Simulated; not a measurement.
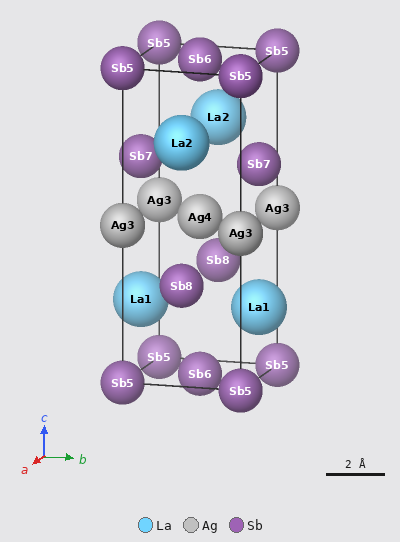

**Figure 1.** The structure (spheres-only view of the cell of the calculation, seen slightly off an axis; atoms are numbered from 1 in the order of the input). An atom can appear more than once, as a periodic image.

**Run report: LaAgSb₂, single-point calculation**

LaAgSb₂ (P4/nmm, 8 atoms in the cell), computed with DFT PBEsol, scalar-relativistic, plane waves, PAW, no spin polarisation.

The structure was built on a prototype by a generator; it need not be a known phase. Figures and captions count atoms from 1; the log counts them from 0 in places.

Input
```yaml
crystal:
  lattice:
    - [4.29906174, 0.0, 0.0]
    - [0.0, 4.29906174, 0.0]
    - [0.0, 0.0, 11.20077845]
  atoms:
    - { symbol: La, position: [0.5, 0.0, 0.2246] }
    - { symbol: La, position: [0.0, 0.5, 0.7754] }
    - { symbol: Ag, position: [0.0, 0.0, 0.5] }
    - { symbol: Ag, position: [0.5, 0.5, 0.5] }
    - { symbol: Sb, position: [0.0, 0.0, 0.0] }
    - { symbol: Sb, position: [0.5, 0.5, 0.0] }
    - { symbol: Sb, position: [0.5, 0.0, 0.6793] }
    - { symbol: Sb, position: [0.0, 0.5, 0.3207] }
basis:
  ecutwfc: 420
kpoints:
  mp_grid: { grid: [4, 4, 2] }
hamiltonian:
  xc: pbesol
scf:
  occupations: { method: gaussian, width: 0.1 }
output:
  forces: true
  stress: true
  eigenvalues: true
```

Launched with:
```bash
dft run input.yaml --threads 8 --pin off --max-ram 14336MiB --backend cpu --events-out ev --progress --plain --runs-dir out
```

Log
```
Engine: dft, aarch64-unknown-linux-gnu
Pseudopotentials: kind: paw
Pseudopotential: La, paw, valence charge 11, recommended cutoff 420 eV (normal), La.paw
Pseudopotential: Ag, paw, valence charge 19, recommended cutoff 420 eV (normal), Ag.paw
Pseudopotential: Sb, paw, valence charge 15, recommended cutoff 420 eV (normal), Sb.paw
Functional definition: PBEsol
  exchange = pbesol_x
  correlation = pbesol_c
Crystal: 8 atoms, lattice volume = 207.012 Å³
Basis set: ecut = 420 eV, 4021 PW (Γ), exchange–correlation on 60×60×150 points (8 copies of the dense FFT grid, shifted against one another)
Bands: 72, of which v1, the nominal top of the filled ones, is band 60 counted from 1 (59 counted from 0)
Symmetry: 16 space group operations
Space group: P4/nmm (ITA 129), of the structure as read, at distance tolerance 5.9e-5 Å
k-points: 12 of 32
Non-local potential: La, projectors of the file, l = 0: 3, l = 1: 2, l = 2: 2, l = 3: 3
Non-local potential: Ag, projectors of the file, l = 0: 3, l = 1: 2, l = 2: 2, l = 3: 1
Non-local potential: Sb, projectors of the file, l = 0: 2, l = 1: 2, l = 2: 2, l = 3: 2
PAW form: soft (Blöchl's): semilocal exchange-correlation on the pseudo side does not see the compensation charge
PAW frozen core: La, regenerated for the run's functional, and the local potential with it (the file was generated under x = pbe(κ = 0.804, μ = 0.2195149727645171), c = pbe(β = 0.06672455060314922))
PAW frozen core: Ag, regenerated for the run's functional, and the local potential with it (the file was generated under x = pbe(κ = 0.804, μ = 0.2195149727645171), c = pbe(β = 0.06672455060314922))
PAW frozen core: Sb, regenerated for the run's functional, and the local potential with it (the file was generated under x = pbe(κ = 0.804, μ = 0.2195149727645171), c = pbe(β = 0.06672455060314922))
PAW one-centre angular grid: La, 590 points (default); XC on 64 Gauss nodes
PAW one-centre angular grid: Ag, 590 points (default); XC on 64 Gauss nodes
PAW one-centre angular grid: Sb, 590 points (default); XC on 64 Gauss nodes
Initial density: superposition of atomic densities (neutral atoms: chi_scale 0, normalization atom), corrected by the library's trained network
Initial wavefunctions: pseudopotential atomic-orbital guess
Functional: x = pbesol(κ = 0.804, μ = 0.12345679012345678), c = pbesol(β = 0.046)
SCF iter   1: F=—  HF=-53005.414530 eV  |F-HF|=—  |Δ(HF+E_count)|=         —  Δρ=6.14e-3  dr2=1.30e-1  ethr=1.77e-3  ⟨swp⟩=6.8  Hψ=3124  notcnv=0
preconditioner: auto → Resta (q_TF=auto, 2.491 Å⁻¹)  ε∞=6.5  [insulator: Δε(μ)=0.219 eV  Ē_g=8.535 eV  σ=0.100 eV  W_gap=0.88  n_scr=56 (ndim 8)  ℏωp=20.0 eV  f_vac=0.000  D(μ)=0.88/eV (n_scr^D=2)  ε∞_Penn≈6.5]
SCF iter   2: F=—  HF=-53005.395551 eV  |F-HF|=—  |Δ(HF+E_count)|=   1.90e-2  Δρ=2.48e-3  dr2=1.40e-2  ethr=1.08e-4  ⟨swp⟩=2.2  Hψ=1768  notcnv=0  defer=34
SCF iter   3: F=—  HF=-53005.393841 eV  |F-HF|=—  |Δ(HF+E_count)|=   1.71e-3  Δρ=1.29e-3  dr2=3.51e-3  ethr=1.17e-5  ⟨swp⟩=2.1  Hψ=1210  notcnv=0  defer=22
automatic band count: iteration 3 solves 69 bands in place of 72: the levels show a gap, and the empty bands left out lie too high to hold charge; the band table lists the bands solved (type scf.n_extra_bands for more)
SCF iter   4: F=—  HF=-53005.393573 eV  |F-HF|=—  |Δ(HF+E_count)|=   2.68e-4  Δρ=2.22e-4  dr2=8.46e-5  ethr=2.93e-6  ⟨swp⟩=2.0  Hψ=1118  notcnv=0  defer=22
SCF iter   5: F=—  HF=-53005.393510 eV  |F-HF|=—  |Δ(HF+E_count)|=   6.26e-5  Δρ=7.21e-5  dr2=1.41e-5  ethr=7.05e-8  ⟨swp⟩=2.0  Hψ=1543  notcnv=0  defer=44
SCF iter   6: F=—  HF=-53005.393508 eV  |F-HF|=—  |Δ(HF+E_count)|=   1.82e-6  Δρ=2.35e-5  dr2=1.31e-6  ethr=1.17e-8  ⟨swp⟩=2.0  Hψ=1478  notcnv=0  defer=44
SCF iter   7: F=-53005.393508 eV  HF=-53005.393508 eV  |F-HF|=1.50e-9  |Δ(HF+E_count)|=   4.29e-8  Δρ=5.27e-6  dr2=6.15e-8  ethr=8.33e-11  ⟨swp⟩=11.3  Hψ=5050  notcnv=0
SCF 1 converged in 7 iterations: F = -53005.393508 eV  dr2 = 6.15e-8
  greatest PAW one-centre occupation: 1.001 electrons in one spin orbital (limit 2), on the Ag atom at site 3 (counted from 0), in its partial waves of l = 0
```

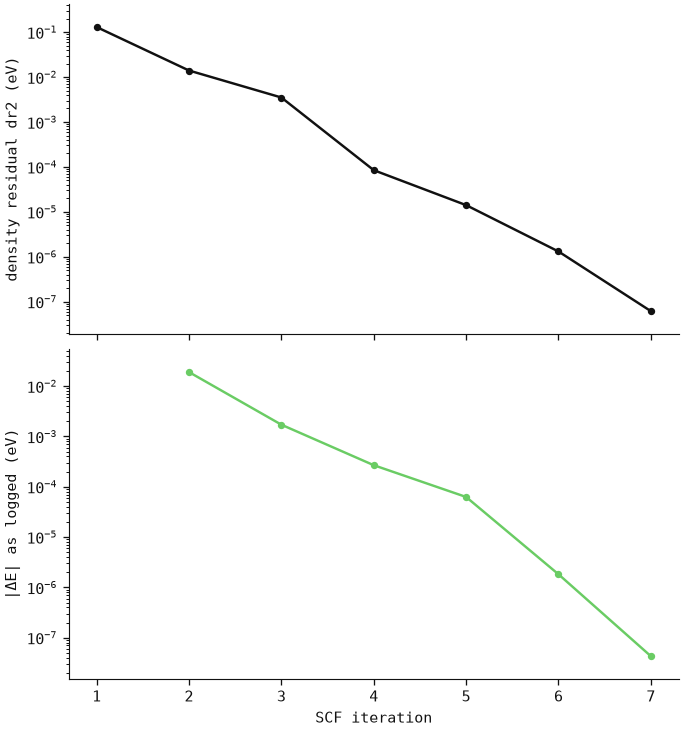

**Figure 2.** Convergence of the self-consistent field: density residual dr2 and size of the energy change against the SCF iteration. The residual falls at every step.

```
SCF converged after 7 iterations
Free energy (F): -53005.393508 eV
Harris-Foulkes:  -53005.393508 eV  (|F-HF|=1.50e-9)
Internal energy: -53005.391960 eV  (E = F + TS)
E sigma→0 (E₀):  -53005.392734 eV
Entropy (-TS):   -0.001548 eV (-0.194 meV/atom)
Fermi energy:    12.233182 eV
--- Per-component energies (eV) ---
  E_band       = -1201.913017
  E_kinetic    = 2274.433664
  E_local      = -14147.217315  (includes V_loc(G=0)·N_el)
  E_nonlocal   = 1820.500593
  E_hartree    = 6471.586966
  E_xc         = -1197.038786
  E_vxc        = -1153.937491  (∫ρ·V_xc dr)
  E_paw        = -36331.131020  (= ΣΔE_a)
  E_vpaw       = -2938.873522  (= ΣTr[D̂ρ^β])
  E_aug_tail   = 0.000570  (compensation charges beyond the density's cutoff)
  E_ewald      = -11898.838558
  E_core_change = 2.311925  (= ΣΔE_core)
  E_smearing   = -0.001548  (= −TS)
  E_closure    = 0.000000  (closes the sum)
  Σ components = -53005.393508   (vs F -53005.393508, Δ=0.00e0)
--- Forces (eV/Å), atoms counted from 1 ---
  atom   1  La     0.00000000     0.00000000     0.75278636
  atom   2  La     0.00000000     0.00000000    -0.75278636
  atom   3  Ag     0.00000000     0.00000000     0.00000000
  atom   4  Ag     0.00000000     0.00000000     0.00000000
  atom   5  Sb    -0.00000000     0.00000000    -0.00000000
  atom   6  Sb    -0.00000000     0.00000000     0.00000000
  atom   7  Sb     0.00000000     0.00000000    -0.57328177
  atom   8  Sb     0.00000000     0.00000000     0.57328177
  max |Σ_I F_I| component: 2.58e-26 eV/Å
--- Stress (GPa, compression-positive) ---
        0.431373       0.000000       0.000000
        0.000000       0.431373       0.000000
        0.000000       0.000000      -2.454716
  P = ⅓ Tr σ = -0.5307 GPa (-5.307 kbar)
--- Band table (eV; the first three rows and the last of 12) ---
  k-point 0: bands = ["-79.3472", "-79.3419", "-42.8713", "-42.8633", "-42.8599", "-42.8599", "-42.8172", "-42.8172", "-19.9438", "-19.9427", "-16.4383", "-16.3465", "-16.2178", "-16.1848", "-16.1848", "-16.1695", "-16.1315", "-16.1253", "-16.1253", "-16.0559", "-15.8041", "-15.8040", "-15.7972", "-15.7972", "-15.7971", "-15.7971", "-15.7648", "-15.7646", "-15.7507", "-15.7500", "-3.9527", "-3.8149", "-3.6100", "-3.6100", "-3.6016", "-3.6016", "1.0517", "2.8494", "3.1309", "6.4976", "7.0345", "7.0661", "7.2350", "7.4854", "7.4854", "8.4017", "8.4538", "8.4538", "8.7958", "8.9468", "9.1782", "9.2370", "9.2370", "9.4610", "11.1916", "11.3134", "11.5326", "11.5326", "12.6812", "12.6812", "12.8823", "13.9267", "14.0081", "14.3210", "14.4655", "14.4655", "14.5674", "14.5674", "14.7093"]
  k-point 1: bands = ["-79.3472", "-79.3419", "-42.8713", "-42.8633", "-42.8599", "-42.8599", "-42.8172", "-42.8172", "-19.9437", "-19.9428", "-16.4383", "-16.3465", "-16.2177", "-16.1848", "-16.1848", "-16.1695", "-16.1315", "-16.1253", "-16.1253", "-16.0559", "-15.8041", "-15.8040", "-15.7973", "-15.7973", "-15.7971", "-15.7971", "-15.7648", "-15.7646", "-15.7507", "-15.7499", "-3.9443", "-3.8243", "-3.6105", "-3.6105", "-3.6011", "-3.6011", "1.0776", "2.6673", "3.3005", "6.4989", "6.9457", "7.1859", "7.2350", "7.4825", "7.4825", "8.3778", "8.3914", "8.4539", "8.4539", "8.9469", "9.2539", "9.2539", "9.4610", "10.0240", "10.6781", "11.2797", "11.4492", "11.4492", "12.7104", "12.7889", "12.7889", "13.8699", "13.9843", "14.4689", "14.4689", "14.5150", "14.5150", "14.5565", "14.7019"]
  k-point 2: bands = ["-79.3465", "-79.3427", "-42.8701", "-42.8645", "-42.8538", "-42.8536", "-42.8236", "-42.8234", "-19.9362", "-19.9355", "-16.3952", "-16.3260", "-16.2349", "-16.1783", "-16.1762", "-16.1761", "-16.1520", "-16.1341", "-16.1340", "-16.0718", "-15.8040", "-15.8040", "-15.7970", "-15.7970", "-15.7968", "-15.7966", "-15.7662", "-15.7660", "-15.7486", "-15.7481", "-3.8925", "-3.8167", "-3.7939", "-3.7754", "-3.5847", "-3.5788", "1.5414", "3.1277", "3.4167", "4.8969", "7.3823", "7.4052", "7.4216", "7.5156", "7.6367", "8.1104", "8.2895", "8.3449", "8.7365", "8.9195", "8.9893", "9.1712", "9.7941", "10.3150", "10.5734", "10.6390", "11.4929", "11.6092", "11.9608", "11.9642", "13.5614", "13.7085", "13.8692", "13.9515", "13.9963", "14.3807", "14.5929", "14.5966", "14.6205"]
  k-point 11: bands = ["-79.3446", "-79.3446", "-42.8673", "-42.8673", "-42.8641", "-42.8641", "-42.8136", "-42.8136", "-19.9172", "-19.9172", "-16.3251", "-16.3251", "-16.2749", "-16.2749", "-16.1905", "-16.1905", "-16.1195", "-16.1195", "-16.0753", "-16.0753", "-15.8019", "-15.8019", "-15.7991", "-15.7991", "-15.7980", "-15.7980", "-15.7614", "-15.7614", "-15.7424", "-15.7424", "-3.8754", "-3.8754", "-3.8558", "-3.8558", "-3.7284", "-3.7284", "3.4555", "3.4555", "3.6345", "3.6345", "7.2581", "7.2581", "7.3047", "7.3047", "7.7973", "7.7973", "7.8339", "7.8339", "8.3154", "8.3154", "8.6185", "8.6185", "10.1388", "10.1388", "10.4101", "10.4101", "10.5927", "10.5927", "10.8837", "10.8837", "13.8742", "13.8742", "14.4047", "14.4047", "14.5110", "14.5110", "14.7613", "14.7613", "14.7642"]
```

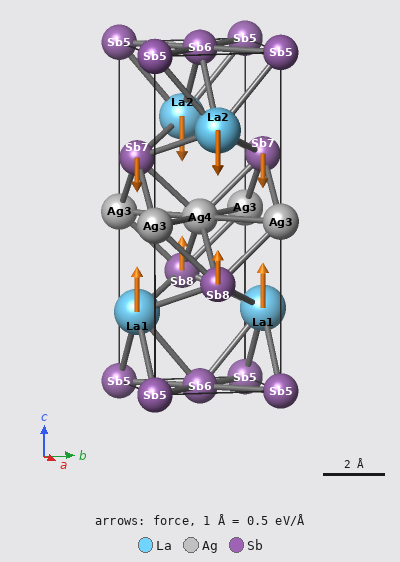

**Figure 3.** Forces on the atoms as orange arrows (ball-and-stick view of the cell of the calculation, seen slightly off an axis; atoms are numbered from 1 in the order of the input). The largest act on La1, La2 (0.75 eV/Å); Sb7, Sb8 (0.57 eV/Å). The geometry is not a stationary point of this energy.

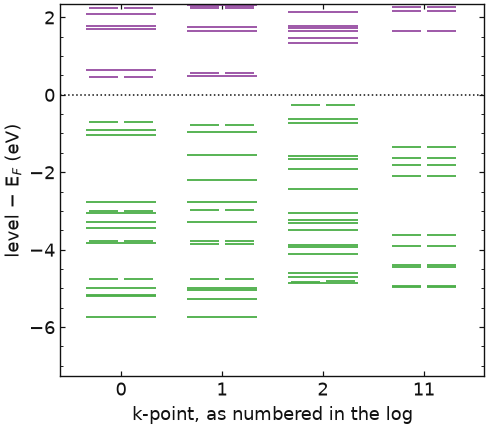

**Figure 4.** Kohn–Sham levels near the Fermi level (dotted) at the few k-points that the log prints; levels within 0.02 eV of each other stand side by side. The system is metallic on the full mesh.

Summary

```csv
quantity,value
outcome,converged
space group (tolerance 0.01 Å),P4/nmm (129)
electrons treated,120
free energy,−53005.3935 eV
Fermi energy,12.233 eV
gap on the k-point mesh,none (metallic)
pressure,−0.53 GPa
largest force (length of the vector),0.753 eV/Å
hardware,"8 threads of Arm Neoverse V1, 24 GiB of memory available, shared host"
wall time,1.7 s (CPU time 12 s)
peak memory,1 GiB
```
